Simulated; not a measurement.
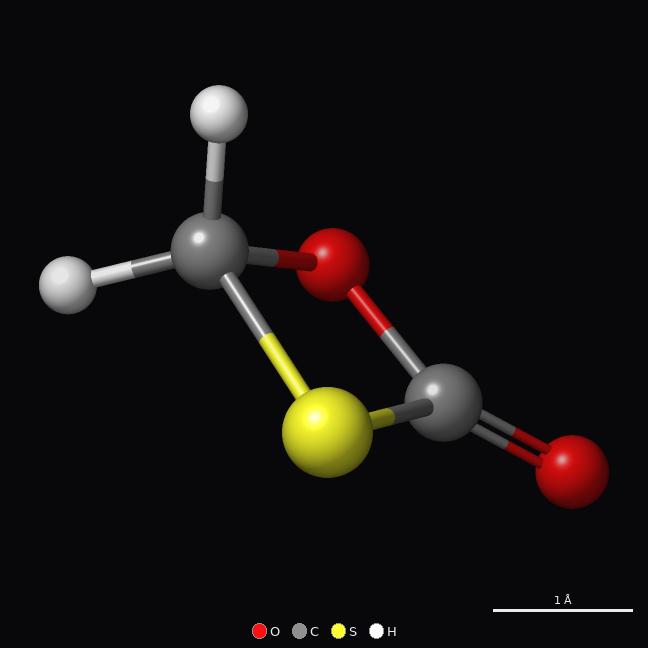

Starting geometry of the run.

Input:

```yaml
crystal:
  periodic: [false, false, false]
  atoms:
    - {symbol: O, position_ang: [-2.187454, -0.904004, -0.055659]}
    - {symbol: C, position_ang: [-1.067494, -0.543356, -0.004798]}
    - {symbol: O, position_ang: [-0.572573, 0.692794, -0.273676]}
    - {symbol: C, position_ang: [0.809322, 0.420818, -0.016922]}
    - {symbol: S, position_ang: [0.493601, -1.311062, 0.409823]}
    - {symbol: H, position_ang: [1.178390, 1.022412, 0.812396]}
    - {symbol: H, position_ang: [1.407608, 0.554499, -0.916964]}
basis:
  gaussian: {orbitals: "6-31G*"}
hamiltonian: {xc: {name: PBE}, dispersion: d3bjatm}
md: {timestep: 0.5 fs, n_steps: 50, ensemble: nvt_nose_hoover, temperature: 500, initial_velocities: maxwell_boltzmann, seed: 194}
```

It was started with:

```sh
dft run in.yaml --threads 2 --pin off --events-out ev --progress --plain --max-ram 4352MiB
```

Output (its end):

```
mean field -17023.65713789 eV, -625.6078607682 hartree, gradient 2.3e-5 eV, S^2 0.000000; 0 other end points of the search recorded, 0 dependent functions left out
the calculation of the forces begins
reference -17023.65715797 eV, -625.6078615060 hartree; 23, 23 occupied and 60, 60 virtual orbitals, 894 factors
894 factors; their error is unknown
mean field -17023.65713789 eV, -625.6078607682 hartree, gradient 2.4e-5 eV, S^2 0.000000; 1 other end points of the search recorded, 0 dependent functions left out
the calculation of the forces begins
reference -17023.65715797 eV, -625.6078615060 hartree; 23, 23 occupied and 60, 60 virtual orbitals, 894 factors
md step    50: t =    25.00 fs  T =   450.0 K  F+E_penalty+E_count = -17023.80486135 eV  E_kin = 0.290814 eV  conserved = -17023.51841104 eV  (29 SCF iters)
Total energy: -17023.80488143 eV, -625.6132902432 hartree
Atom 0 at    -2.230531    -0.914174    -0.075947 Å, force    -0.117294     0.047945    -0.038335 eV/Å
Atom 1 at    -1.103482    -0.524450    -0.019630 Å, force     0.829404     0.194842     0.228090 eV/Å
Atom 2 at    -0.605154     0.745952    -0.258513 Å, force     0.779997    -0.915549     0.085066 eV/Å
Atom 3 at     0.850148     0.428135    -0.044995 Å, force    -1.186773    -0.620948    -1.375355 eV/Å
Atom 4 at     0.528703    -1.343674     0.433064 Å, force    -0.431692     0.872077    -0.510316 eV/Å
Atom 5 at     1.206484     1.027135     0.760702 Å, force     0.513990     0.669693     0.840449 eV/Å
Atom 6 at     1.406279     0.592244    -1.011867 Å, force    -0.387632    -0.248059     0.770400 eV/Å
Dipole moment:     0.635972     0.260586     0.003110 e Å
```

The calculation finished and met its thresholds.

Timing: the run behind this (7 atoms in its input) needed 70 s on 2 threads of Arm Neoverse V1. The host was shared, and the program was a development build.
